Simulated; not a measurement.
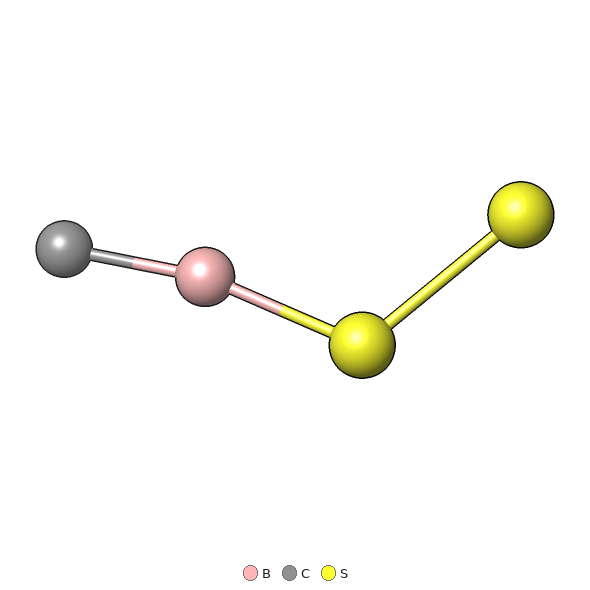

The species has charge −1 and is a spin singlet. The geometry was computed by an optimisation with PBE0-D4/def2-TZVPD. No frequency run is at hand to confirm it as a minimum. Method: RKS PBE0-D4/def2-TZVPPD.

What does the calculation give?

The species is CBS2(-).
- HOMO energy (Kohn–Sham orbital): −1.73 eV

The PBE0-D4/def2-TZVPPD run behind this (4 atoms in its input) took 2.7 s of wall time on 2 threads of Arm Neoverse V2. The host was shared, so the time is rough. The program was a development build.
